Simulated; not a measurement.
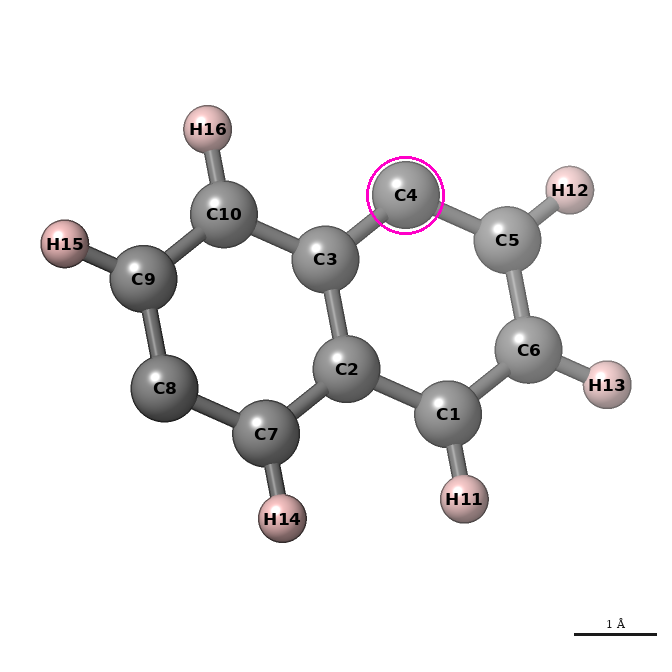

(Drawn from a calculation with the program.)

Orthographic view. Depth is shown by fading: the farther an atom, the more it takes the colour of the background. Geometry: a fixed input geometry, not necessarily a minimum.

Which atoms are bonded to the circled atom?

Answer. The circled atom is C4; it is bonded to C3, C5.

Which two atoms are farthest apart in space?

Answer. H13 and H15, 7.17 Å.

Which atom is farthest from the viewer?

Answer. H12, 1.5 Å behind the mean position.

What is the shortest path along bonds from the circled atom to H14?

Answer. C4–C3–C2–C7–H14, 4 bonds; through space the two are 4.58 Å apart.
